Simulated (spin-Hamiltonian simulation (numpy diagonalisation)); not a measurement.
# EPR spectrum of trapped hydrogen

The curve is the simulated first-derivative EPR signal of a trapped hydrogen atom in a powder at 9.6 GHz. The parameters are chosen ones, not those of a real sample.

Parameters: spin S = 1/2; g = 2.0029; A(¹H) = 1380 MHz; line width 0.4 mT from peak to peak.

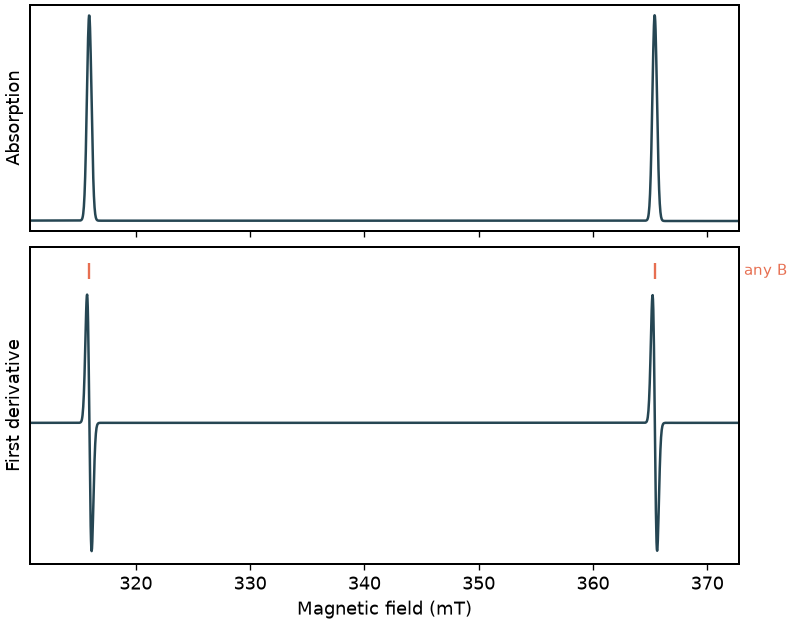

The marks above the curve show the computed positions, which hardly depend on the direction of the field, the nucleus included. There are two lines because the ¹H nucleus, with spin 1/2, has 2I + 1 = 2 orientations. The outermost centres lie at 315.9 and 365.4 mT, 49.48 mT a step, so A = g μ_B ΔB / h = 1387 MHz in size. The value put in is 1380 MHz; the formula is exact only for couplings that are small beside the microwave quantum.
